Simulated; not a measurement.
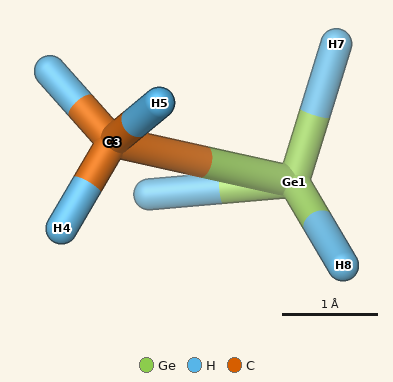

*The starting structure (stick view, seen at a tilt; atoms are numbered from 1 in the order of the input). Sticks mark near contacts.*

Bond lengths as drawn: C–Ge 2.32 Å, C–H 1.09 Å and Ge–H 1.53 to 1.54 Å.

CH$_{6}$Ge: molecular dynamics (part 1 of 5)

System: CH$_{6}$Ge.
Method: RKS BHLYP-D4/def2-SVP.

It belongs to a series of runs on one base structure; here: dynamics from the highest image of the converged band. Figures and captions count atoms from 1; the log counts them from 0 in places.

**The program's output**
```
Engine: dft, aarch64-unknown-linux-gnu
Functional definition: BHLYP
  parameter a = 0.5
  exchange = (1 - a)*b88_x + a*exact_x
  correlation = lyp_c
840 factors; integrals over basis functions are off by at most 3.2e-4 eV
mean field evaluation 1: about -57637.1962 eV, gradient 3.6e1 eV
mean field evaluation 2: about -57634.9593 eV, gradient 4.4e1 eV
mean field evaluation 4: about -57640.6974 eV, gradient 1.4e0 eV
mean field evaluation 8: about -57640.7173 eV, gradient 2.2e-2 eV
mean field -57640.71735086 eV, -2118.2572923626 hartree, gradient 4.2e-5 eV, S^2 0.000000; 0 other end points of the search recorded, 0 dependent functions left out
the calculation of the forces begins
reference -57640.71750630 eV, -2118.2572980749 hartree; 22, 22 occupied and 54, 54 virtual orbitals, 840 factors
md step     0: t =     0.00 fs  T =   100.0 K  F+E_penalty+E_count = -57640.84296826 eV  E_kin = 0.077556 eV  conserved = -57640.76541226 eV  (24 SCF iters)
these checks for a lower state are left out or cut short: starts, cluster_reference, orbital_swaps, neighbouring_geometries, increment
840 factors; integrals over basis functions are off by at most 3.2e-4 eV
mean field evaluation 16: about -57640.6988 eV, gradient 6.4e-1 eV
mean field -57640.71477127 eV, -2118.2571975646 hartree, gradient 1.6e-5 eV, S^2 0.000000; 0 other end points of the search recorded, 0 dependent functions left out
the calculation of the forces begins
reference -57640.71492660 eV, -2118.2572032726 hartree; 22, 22 occupied and 54, 54 virtual orbitals, 840 factors
md step     1: t =     0.50 fs  T =    96.9 K  F+E_penalty+E_count = -57640.84053063 eV  E_kin = 0.075172 eV  conserved = -57640.76535884 eV  (24 SCF iters)
[... from here on the SCF iterations and repeated set-up lines of each step are left out, up to the last step ...]
md step     2: t =     1.00 fs  T =    88.7 K  F+E_penalty+E_count = -57640.83402081 eV  E_kin = 0.068790 eV  conserved = -57640.76523101 eV  (24 SCF iters)
md step     3: t =     1.50 fs  T =    77.8 K  F+E_penalty+E_count = -57640.82543058 eV  E_kin = 0.060361 eV  conserved = -57640.76506927 eV  (24 SCF iters)
md step     4: t =     2.00 fs  T =    67.6 K  F+E_penalty+E_count = -57640.81730633 eV  E_kin = 0.052390 eV  conserved = -57640.76491678 eV  (24 SCF iters)
md step     5: t =     2.50 fs  T =    60.9 K  F+E_penalty+E_count = -57640.81205801 eV  E_kin = 0.047248 eV  conserved = -57640.76481022 eV  (24 SCF iters)
md step     6: t =     3.00 fs  T =    60.1 K  F+E_penalty+E_count = -57640.81137517 eV  E_kin = 0.046603 eV  conserved = -57640.76477196 eV  (24 SCF iters)
md step     7: t =     3.50 fs  T =    65.8 K  F+E_penalty+E_count = -57640.81587002 eV  E_kin = 0.051064 eV  conserved = -57640.76480640 eV  (24 SCF iters)
md step     8: t =     4.00 fs  T =    77.5 K  F+E_penalty+E_count = -57640.82501181 eV  E_kin = 0.060113 eV  conserved = -57640.76489875 eV  (24 SCF iters)
md step     9: t =     4.50 fs  T =    93.3 K  F+E_penalty+E_count = -57640.83737106 eV  E_kin = 0.072355 eV  conserved = -57640.76501643 eV  (24 SCF iters)
md step    10: t =     5.00 fs  T =   110.9 K  F+E_penalty+E_count = -57640.85113861 eV  E_kin = 0.086022 eV  conserved = -57640.76511645 eV  (25 SCF iters)
md step    11: t =     5.50 fs  T =   128.5 K  F+E_penalty+E_count = -57640.86480507 eV  E_kin = 0.099648 eV  conserved = -57640.76515691 eV  (25 SCF iters)
md step    12: t =     6.00 fs  T =   145.3 K  F+E_penalty+E_count = -57640.87781008 eV  E_kin = 0.112697 eV  conserved = -57640.76511267 eV  (25 SCF iters)
md step    13: t =     6.50 fs  T =   162.4 K  F+E_penalty+E_count = -57640.89091851 eV  E_kin = 0.125929 eV  conserved = -57640.76498905 eV  (25 SCF iters)
md step    14: t =     7.00 fs  T =   182.2 K  F+E_penalty+E_count = -57640.90612242 eV  E_kin = 0.141298 eV  conserved = -57640.76482480 eV  (30 SCF iters)
md step    15: t =     7.50 fs  T =   208.1 K  F+E_penalty+E_count = -57640.92603811 eV  E_kin = 0.161361 eV  conserved = -57640.76467746 eV  (30 SCF iters)
md step    16: t =     8.00 fs  T =   243.0 K  F+E_penalty+E_count = -57640.95302558 eV  E_kin = 0.188430 eV  conserved = -57640.76459592 eV  (29 SCF iters)
md step    17: t =     8.50 fs  T =   288.6 K  F+E_penalty+E_count = -57640.98844819 eV  E_kin = 0.223853 eV  conserved = -57640.76459500 eV  (29 SCF iters)
md step    18: t =     9.00 fs  T =   345.3 K  F+E_penalty+E_count = -57641.03245309 eV  E_kin = 0.267804 eV  conserved = -57640.76464912 eV  (25 SCF iters)
md step    19: t =     9.50 fs  T =   412.2 K  F+E_penalty+E_count = -57641.08436543 eV  E_kin = 0.319657 eV  conserved = -57640.76470873 eV  (29 SCF iters)
md step    20: t =    10.00 fs  T =   488.3 K  F+E_penalty+E_count = -57641.14344452 eV  E_kin = 0.378715 eV  conserved = -57640.76472997 eV  (29 SCF iters, 3 dispersion substeps)
md step    21: t =    10.50 fs  T =   573.6 K  F+E_penalty+E_count = -57641.20957324 eV  E_kin = 0.444879 eV  conserved = -57640.76469454 eV  (29 SCF iters, 3 dispersion substeps)
md step    22: t =    11.00 fs  T =   669.1 K  F+E_penalty+E_count = -57641.28355463 eV  E_kin = 0.518938 eV  conserved = -57640.76461626 eV  (29 SCF iters, 3 dispersion substeps)
md step    23: t =    11.50 fs  T =   776.7 K  F+E_penalty+E_count = -57641.36692298 eV  E_kin = 0.602392 eV  conserved = -57640.76453086 eV  (28 SCF iters, 3 dispersion substeps)
md step    24: t =    12.00 fs  T =   898.6 K  F+E_penalty+E_count = -57641.46140379 eV  E_kin = 0.696922 eV  conserved = -57640.76448134 eV  (29 SCF iters, 3 dispersion substeps)
md step    25: t =    12.50 fs  T =  1036.3 K  F+E_penalty+E_count = -57641.56825143 eV  E_kin = 0.803748 eV  conserved = -57640.76450353 eV  (29 SCF iters, 3 dispersion substeps)
md step    26: t =    13.00 fs  T =  1190.2 K  F+E_penalty+E_count = -57641.68768354 eV  E_kin = 0.923065 eV  conserved = -57640.76461854 eV  (28 SCF iters, 3 dispersion substeps)
md step    27: t =    13.50 fs  T =  1358.7 K  F+E_penalty+E_count = -57641.81854598 eV  E_kin = 1.053717 eV  conserved = -57640.76482880 eV  (28 SCF iters, 3 dispersion substeps)
md step    28: t =    14.00 fs  T =  1538.4 K  F+E_penalty+E_count = -57641.95826565 eV  E_kin = 1.193147 eV  conserved = -57640.76511868 eV  (29 SCF iters, 3 dispersion substeps)
md step    29: t =    14.50 fs  T =  1724.7 K  F+E_penalty+E_count = -57642.10309105 eV  E_kin = 1.337634 eV  conserved = -57640.76545668 eV  (28 SCF iters, 3 dispersion substeps)
md step    30: t =    15.00 fs  T =  1911.9 K  F+E_penalty+E_count = -57642.24857782 eV  E_kin = 1.482777 eV  conserved = -57640.76580127 eV  (28 SCF iters, 3 dispersion substeps)
md step    31: t =    15.50 fs  T =  2094.1 K  F+E_penalty+E_count = -57642.39022479 eV  E_kin = 1.624115 eV  conserved = -57640.76610970 eV  (27 SCF iters, 3 dispersion substeps)
md step    32: t =    16.00 fs  T =  2266.5 K  F+E_penalty+E_count = -57642.52412792 eV  E_kin = 1.757780 eV  conserved = -57640.76634774 eV  (27 SCF iters, 3 dispersion substeps)
md step    33: t =    16.50 fs  T =  2425.3 K  F+E_penalty+E_count = -57642.64748987 eV  E_kin = 1.880989 eV  conserved = -57640.76650048 eV  (27 SCF iters, 3 dispersion substeps)
md step    34: t =    17.00 fs  T =  2568.8 K  F+E_penalty+E_count = -57642.75881747 eV  E_kin = 1.992235 eV  conserved = -57640.76658247 eV  (27 SCF iters, 3 dispersion substeps)
md step    35: t =    17.50 fs  T =  2696.2 K  F+E_penalty+E_count = -57642.85767310 eV  E_kin = 2.091039 eV  conserved = -57640.76663446 eV  (27 SCF iters, 3 dispersion substeps)
md step    36: t =    18.00 fs  T =  2807.4 K  F+E_penalty+E_count = -57642.94401539 eV  E_kin = 2.177306 eV  conserved = -57640.76670962 eV  (23 SCF iters, 3 dispersion substeps)
md step    37: t =    18.50 fs  T =  2901.8 K  F+E_penalty+E_count = -57643.01738602 eV  E_kin = 2.250541 eV  conserved = -57640.76684502 eV  (27 SCF iters, 3 dispersion substeps)
md step    38: t =    19.00 fs  T =  2977.6 K  F+E_penalty+E_count = -57643.07633817 eV  E_kin = 2.309296 eV  conserved = -57640.76704217 eV  (27 SCF iters, 3 dispersion substeps)
md step    39: t =    19.50 fs  T =  3031.5 K  F+E_penalty+E_count = -57643.11840866 eV  E_kin = 2.351145 eV  conserved = -57640.76726386 eV  (27 SCF iters, 3 dispersion substeps)
md step    40: t =    20.00 fs  T =  3060.0 K  F+E_penalty+E_count = -57643.14068753 eV  E_kin = 2.373239 eV  conserved = -57640.76744854 eV  (23 SCF iters, 3 dispersion substeps)
md step    41: t =    20.50 fs  T =  3060.0 K  F+E_penalty+E_count = -57643.14074708 eV  E_kin = 2.373206 eV  conserved = -57640.76754121 eV  (22 SCF iters, 3 dispersion substeps)
md step    42: t =    21.00 fs  T =  3030.1 K  F+E_penalty+E_count = -57643.11750332 eV  E_kin = 2.349991 eV  conserved = -57640.76751248 eV  (23 SCF iters, 3 dispersion substeps)
md step    43: t =    21.50 fs  T =  2971.2 K  F+E_penalty+E_count = -57643.07168157 eV  E_kin = 2.304315 eV  conserved = -57640.76736631 eV  (23 SCF iters, 3 dispersion substeps)
md step    44: t =    22.00 fs  T =  2886.5 K  F+E_penalty+E_count = -57643.00577111 eV  E_kin = 2.238637 eV  conserved = -57640.76713447 eV  (23 SCF iters, 3 dispersion substeps)
md step    45: t =    22.50 fs  T =  2780.8 K  F+E_penalty+E_count = -57642.92355522 eV  E_kin = 2.156695 eV  conserved = -57640.76686002 eV  (23 SCF iters, 3 dispersion substeps)
md step    46: t =    23.00 fs  T =  2659.8 K  F+E_penalty+E_count = -57642.82943696 eV  E_kin = 2.062849 eV  conserved = -57640.76658764 eV  (23 SCF iters, 3 dispersion substeps)
md step    47: t =    23.50 fs  T =  2529.0 K  F+E_penalty+E_count = -57642.72775801 eV  E_kin = 1.961408 eV  conserved = -57640.76635026 eV  (23 SCF iters, 3 dispersion substeps)
md step    48: t =    24.00 fs  T =  2393.3 K  F+E_penalty+E_count = -57642.62228164 eV  E_kin = 1.856114 eV  conserved = -57640.76616732 eV  (22 SCF iters, 3 dispersion substeps)
md step    49: t =    24.50 fs  T =  2256.3 K  F+E_penalty+E_count = -57642.51590328 eV  E_kin = 1.749863 eV  conserved = -57640.76604033 eV  (24 SCF iters, 3 dispersion substeps)
md step    50: t =    25.00 fs  T =  2120.6 K  F+E_penalty+E_count = -57642.41061442 eV  E_kin = 1.644655 eV  conserved = -57640.76595916 eV  (24 SCF iters, 3 dispersion substeps)
md step    51: t =    25.50 fs  T =  1988.0 K  F+E_penalty+E_count = -57642.30768311 eV  E_kin = 1.541780 eV  conserved = -57640.76590282 eV  (23 SCF iters, 3 dispersion substeps)
md step    52: t =    26.00 fs  T =  1859.5 K  F+E_penalty+E_count = -57642.20800250 eV  E_kin = 1.442157 eV  conserved = -57640.76584507 eV  (23 SCF iters, 3 dispersion substeps)
md step    53: t =    26.50 fs  T =  1736.5 K  F+E_penalty+E_count = -57642.11251037 eV  E_kin = 1.346749 eV  conserved = -57640.76576119 eV  (23 SCF iters, 3 dispersion substeps)
md step    54: t =    27.00 fs  T =  1620.7 K  F+E_penalty+E_count = -57642.02255835 eV  E_kin = 1.256917 eV  conserved = -57640.76564103 eV  (23 SCF iters, 3 dispersion substeps)
md step    55: t =    27.50 fs  T =  1514.5 K  F+E_penalty+E_count = -57641.94006890 eV  E_kin = 1.174574 eV  conserved = -57640.76549472 eV  (23 SCF iters, 3 dispersion substeps)
md step    56: t =    28.00 fs  T =  1420.9 K  F+E_penalty+E_count = -57641.86737843 eV  E_kin = 1.102028 eV  conserved = -57640.76535093 eV  (23 SCF iters, 3 dispersion substeps)
md step    57: t =    28.50 fs  T =  1343.0 K  F+E_penalty+E_count = -57641.80679377 eV  E_kin = 1.041546 eV  conserved = -57640.76524810 eV  (23 SCF iters, 3 dispersion substeps)
md step    58: t =    29.00 fs  T =  1282.7 K  F+E_penalty+E_count = -57641.76004559 eV  E_kin = 0.994838 eV  conserved = -57640.76520781 eV  (23 SCF iters, 3 dispersion substeps)
md step    59: t =    29.50 fs  T =  1241.4 K  F+E_penalty+E_count = -57641.72797368 eV  E_kin = 0.962754 eV  conserved = -57640.76521929 eV  (23 SCF iters, 3 dispersion substeps)
md step    60: t =    30.00 fs  T =  1219.1 K  F+E_penalty+E_count = -57641.71069444 eV  E_kin = 0.945452 eV  conserved = -57640.76524212 eV  (23 SCF iters, 3 dispersion substeps)
md step    61: t =    30.50 fs  T =  1215.9 K  F+E_penalty+E_count = -57641.70824016 eV  E_kin = 0.943022 eV  conserved = -57640.76521800 eV  (22 SCF iters, 3 dispersion substeps)
md step    62: t =    31.00 fs  T =  1233.0 K  F+E_penalty+E_count = -57641.72140215 eV  E_kin = 0.956295 eV  conserved = -57640.76510729 eV  (23 SCF iters, 3 dispersion substeps)
md step    63: t =    31.50 fs  T =  1273.1 K  F+E_penalty+E_count = -57641.75230375 eV  E_kin = 0.987392 eV  conserved = -57640.76491181 eV  (23 SCF iters, 3 dispersion substeps)
md step    64: t =    32.00 fs  T =  1340.5 K  F+E_penalty+E_count = -57641.80432552 eV  E_kin = 1.039639 eV  conserved = -57640.76468626 eV  (23 SCF iters, 3 dispersion substeps)
md step    65: t =    32.50 fs  T =  1439.8 K  F+E_penalty+E_count = -57641.88121890 eV  E_kin = 1.116689 eV  conserved = -57640.76453011 eV  (23 SCF iters, 3 dispersion substeps)
md step    66: t =    33.00 fs  T =  1574.3 K  F+E_penalty+E_count = -57641.98555171 eV  E_kin = 1.220992 eV  conserved = -57640.76455966 eV  (23 SCF iters, 3 dispersion substeps)
md step    67: t =    33.50 fs  T =  1743.3 K  F+E_penalty+E_count = -57642.11692358 eV  E_kin = 1.352056 eV  conserved = -57640.76486779 eV  (23 SCF iters, 3 dispersion substeps)
md step    68: t =    34.00 fs  T =  1940.7 K  F+E_penalty+E_count = -57642.27058059 eV  E_kin = 1.505098 eV  conserved = -57640.76548251 eV  (23 SCF iters, 3 dispersion substeps)
md step    69: t =    34.50 fs  T =  2154.2 K  F+E_penalty+E_count = -57642.43704504 eV  E_kin = 1.670701 eV  conserved = -57640.76634386 eV  (22 SCF iters, 3 dispersion substeps)
md step    70: t =    35.00 fs  T =  2367.0 K  F+E_penalty+E_count = -57642.60308134 eV  E_kin = 1.835766 eV  conserved = -57640.76731500 eV  (23 SCF iters, 3 dispersion substeps)
md step    71: t =    35.50 fs  T =  2560.2 K  F+E_penalty+E_count = -57642.75381921 eV  E_kin = 1.985599 eV  conserved = -57640.76821979 eV  (22 SCF iters, 3 dispersion substeps)
md step    72: t =    36.00 fs  T =  2716.1 K  F+E_penalty+E_count = -57642.87541975 eV  E_kin = 2.106519 eV  conserved = -57640.76890088 eV  (22 SCF iters, 3 dispersion substeps)
md step    73: t =    36.50 fs  T =  2821.5 K  F+E_penalty+E_count = -57642.95747520 eV  E_kin = 2.188216 eV  conserved = -57640.76925952 eV  (23 SCF iters, 3 dispersion substeps)
md step    74: t =    37.00 fs  T =  2869.2 K  F+E_penalty+E_count = -57642.99453789 eV  E_kin = 2.225271 eV  conserved = -57640.76926707 eV  (22 SCF iters, 3 dispersion substeps)
md step    75: t =    37.50 fs  T =  2859.3 K  F+E_penalty+E_count = -57642.98653899 eV  E_kin = 2.217571 eV  conserved = -57640.76896819 eV  (22 SCF iters, 3 dispersion substeps)
md step    76: t =    38.00 fs  T =  2797.6 K  F+E_penalty+E_count = -57642.93813476 eV  E_kin = 2.169680 eV  conserved = -57640.76845482 eV  (22 SCF iters, 3 dispersion substeps)
md step    77: t =    38.50 fs  T =  2694.1 K  F+E_penalty+E_count = -57642.85730832 eV  E_kin = 2.089467 eV  conserved = -57640.76784154 eV  (22 SCF iters, 3 dispersion substeps)
md step    78: t =    39.00 fs  T =  2561.2 K  F+E_penalty+E_count = -57642.75362843 eV  E_kin = 1.986397 eV  conserved = -57640.76723170 eV  (27 SCF iters, 3 dispersion substeps)
md step    79: t =    39.50 fs  T =  2411.1 K  F+E_penalty+E_count = -57642.63662429 eV  E_kin = 1.869923 eV  conserved = -57640.76670176 eV  (25 SCF iters, 3 dispersion substeps)
md step    80: t =    40.00 fs  T =  2254.3 K  F+E_penalty+E_count = -57642.51461696 eV  E_kin = 1.748335 eV  conserved = -57640.76628245 eV  (25 SCF iters, 3 dispersion substeps)
md step    81: t =    40.50 fs  T =  2099.5 K  F+E_penalty+E_count = -57642.39422786 eV  E_kin = 1.628263 eV  conserved = -57640.76596514 eV  (26 SCF iters, 3 dispersion substeps)
md step    82: t =    41.00 fs  T =  1953.1 K  F+E_penalty+E_count = -57642.28049419 eV  E_kin = 1.514775 eV  conserved = -57640.76571946 eV  (26 SCF iters, 3 dispersion substeps)
md step    83: t =    41.50 fs  T =  1820.3 K  F+E_penalty+E_count = -57642.17730610 eV  E_kin = 1.411787 eV  conserved = -57640.76551898 eV  (27 SCF iters, 3 dispersion substeps)
md step    84: t =    42.00 fs  T =  1705.2 K  F+E_penalty+E_count = -57642.08780805 eV  E_kin = 1.322454 eV  conserved = -57640.76535414 eV  (27 SCF iters, 3 dispersion substeps)
md step    85: t =    42.50 fs  T =  1610.8 K  F+E_penalty+E_count = -57642.01454435 eV  E_kin = 1.249310 eV  conserved = -57640.76523390 eV  (27 SCF iters, 3 dispersion substeps)
md step    86: t =    43.00 fs  T =  1539.7 K  F+E_penalty+E_count = -57641.95931656 eV  E_kin = 1.194139 eV  conserved = -57640.76517730 eV  (27 SCF iters, 3 dispersion substeps)
md step    87: t =    43.50 fs  T =  1492.7 K  F+E_penalty+E_count = -57641.92288307 eV  E_kin = 1.157680 eV  conserved = -57640.76520320 eV  (27 SCF iters, 3 dispersion substeps)
md step    88: t =    44.00 fs  T =  1469.1 K  F+E_penalty+E_count = -57641.90467248 eV  E_kin = 1.139353 eV  conserved = -57640.76531945 eV  (27 SCF iters, 3 dispersion substeps)
md step    89: t =    44.50 fs  T =  1466.2 K  F+E_penalty+E_count = -57641.90265204 eV  E_kin = 1.137128 eV  conserved = -57640.76552442 eV  (27 SCF iters, 3 dispersion substeps)
md step    90: t =    45.00 fs  T =  1479.7 K  F+E_penalty+E_count = -57641.91338768 eV  E_kin = 1.147587 eV  conserved = -57640.76580110 eV  (27 SCF iters, 3 dispersion substeps)
md step    91: t =    45.50 fs  T =  1503.7 K  F+E_penalty+E_count = -57641.93232375 eV  E_kin = 1.166200 eV  conserved = -57640.76612414 eV  (27 SCF iters, 3 dispersion substeps)
md step    92: t =    46.00 fs  T =  1531.5 K  F+E_penalty+E_count = -57641.95424387 eV  E_kin = 1.187789 eV  conserved = -57640.76645445 eV  (27 SCF iters, 3 dispersion substeps)
md step    93: t =    46.50 fs  T =  1556.5 K  F+E_penalty+E_count = -57641.97392055 eV  E_kin = 1.207176 eV  conserved = -57640.76674430 eV  (27 SCF iters, 3 dispersion substeps)
md step    94: t =    47.00 fs  T =  1573.0 K  F+E_penalty+E_count = -57641.98691563 eV  E_kin = 1.219980 eV  conserved = -57640.76693595 eV  (23 SCF iters, 3 dispersion substeps)
md step    95: t =    47.50 fs  T =  1577.6 K  F+E_penalty+E_count = -57641.99049473 eV  E_kin = 1.223521 eV  conserved = -57640.76697333 eV  (27 SCF iters, 3 dispersion substeps)
md step    96: t =    48.00 fs  T =  1570.1 K  F+E_penalty+E_count = -57641.98451447 eV  E_kin = 1.217706 eV  conserved = -57640.76680831 eV  (27 SCF iters, 3 dispersion substeps)
md step    97: t =    48.50 fs  T =  1554.6 K  F+E_penalty+E_count = -57641.97210682 eV  E_kin = 1.205686 eV  conserved = -57640.76642071 eV  (27 SCF iters, 3 dispersion substeps)
md step    98: t =    49.00 fs  T =  1539.6 K  F+E_penalty+E_count = -57641.95989084 eV  E_kin = 1.194052 eV  conserved = -57640.76583925 eV  (27 SCF iters, 3 dispersion substeps)
md step    99: t =    49.50 fs  T =  1537.3 K  F+E_penalty+E_count = -57641.95740532 eV  E_kin = 1.192246 eV  conserved = -57640.76515965 eV  (27 SCF iters, 3 dispersion substeps)
md step   100: t =    50.00 fs  T =  1561.4 K  F+E_penalty+E_count = -57641.97549642 eV  E_kin = 1.210945 eV  conserved = -57640.76455153 eV  (28 SCF iters, 3 dispersion substeps)
md step   101: t =    50.50 fs  T =  1623.9 K  F+E_penalty+E_count = -57642.02362727 eV  E_kin = 1.259399 eV  conserved = -57640.76422838 eV  (27 SCF iters, 3 dispersion substeps)
md step   102: t =    51.00 fs  T =  1730.7 K  F+E_penalty+E_count = -57642.10663342 eV  E_kin = 1.342271 eV  conserved = -57640.76436256 eV  (27 SCF iters, 3 dispersion substeps)
md step   103: t =    51.50 fs  T =  1878.9 K  F+E_penalty+E_count = -57642.22217103 eV  E_kin = 1.457186 eV  conserved = -57640.76498521 eV  (27 SCF iters, 3 dispersion substeps)
md step   104: t =    52.00 fs  T =  2055.8 K  F+E_penalty+E_count = -57642.36030963 eV  E_kin = 1.594366 eV  conserved = -57640.76594329 eV  (27 SCF iters, 3 dispersion substeps)
md step   105: t =    52.50 fs  T =  2242.1 K  F+E_penalty+E_count = -57642.50587461 eV  E_kin = 1.738915 eV  conserved = -57640.76695981 eV  (27 SCF iters, 3 dispersion substeps)
md step   106: t =    53.00 fs  T =  2417.4 K  F+E_penalty+E_count = -57642.64263023 eV  E_kin = 1.874864 eV  conserved = -57640.76776574 eV  (27 SCF iters, 3 dispersion substeps)
md step   107: t =    53.50 fs  T =  2564.8 K  F+E_penalty+E_count = -57642.75739492 eV  E_kin = 1.989188 eV  conserved = -57640.76820719 eV  (27 SCF iters, 3 dispersion substeps)
md step   108: t =    54.00 fs  T =  2674.5 K  F+E_penalty+E_count = -57642.84249683 eV  E_kin = 2.074225 eV  conserved = -57640.76827212 eV  (27 SCF iters, 3 dispersion substeps)
md step   109: t =    54.50 fs  T =  2743.9 K  F+E_penalty+E_count = -57642.89611939 eV  E_kin = 2.128073 eV  conserved = -57640.76804632 eV  (27 SCF iters, 3 dispersion substeps)
md step   110: t =    55.00 fs  T =  2776.6 K  F+E_penalty+E_count = -57642.92109780 eV  E_kin = 2.153444 eV  conserved = -57640.76765423 eV  (27 SCF iters, 3 dispersion substeps)
md step   111: t =    55.50 fs  T =  2779.7 K  F+E_penalty+E_count = -57642.92306533 eV  E_kin = 2.155854 eV  conserved = -57640.76721094 eV  (23 SCF iters, 3 dispersion substeps)
md step   112: t =    56.00 fs  T =  2761.7 K  F+E_penalty+E_count = -57642.90868749 eV  E_kin = 2.141891 eV  conserved = -57640.76679661 eV  (27 SCF iters, 3 dispersion substeps)
```

Run time: the BHLYP-D4/def2-SVP dynamics run behind this (8 atoms in its input) needed 8.1 min of wall time on one thread of Arm Neoverse V1, with a peak memory of 0.14 GiB. Command: `dft run input.yaml --threads 1 --pin off --max-ram 2048MiB --backend cpu --events-out ev --progress --plain --runs-dir out`. The host was shared with other jobs. The program was a development build.
